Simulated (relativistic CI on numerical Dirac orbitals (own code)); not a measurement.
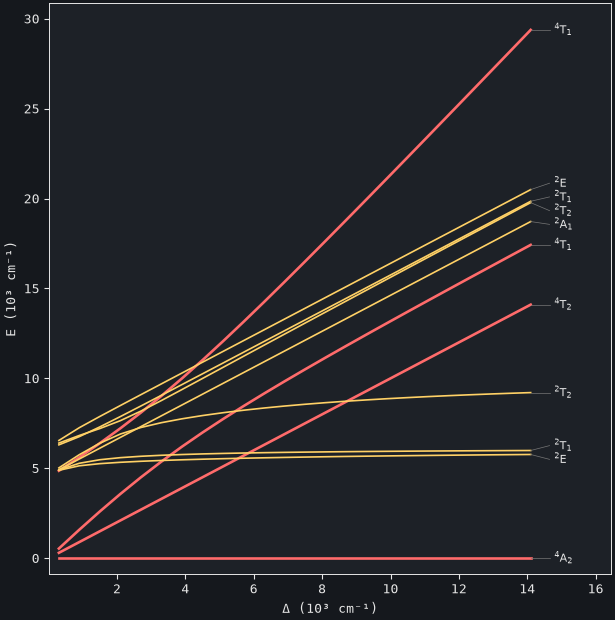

Term energies above the ground term against the cubic field splitting, with B = 300 cm⁻¹, C = 1,140 cm⁻¹. Parametric ligand-field model of a d shell (Racah B and C, crystal field, no spin-orbit coupling), computed by exact diagonalisation. Parity subscripts are left off.

Which d count and geometry does this diagram belong to?

d³ in an octahedral field (d⁷ in a tetrahedral field gives the same diagram). The ground term is ⁴A₂ over the whole range. At Δ = 6,900 cm⁻¹ the lowest spin-allowed transitions from ⁴A₂ go to ⁴T₂ at 6,900 cm⁻¹ (1450 nm), ⁴T₁ at 9,830 cm⁻¹ (1020 nm) and ⁴T₁ at 15,400 cm⁻¹ (651 nm).
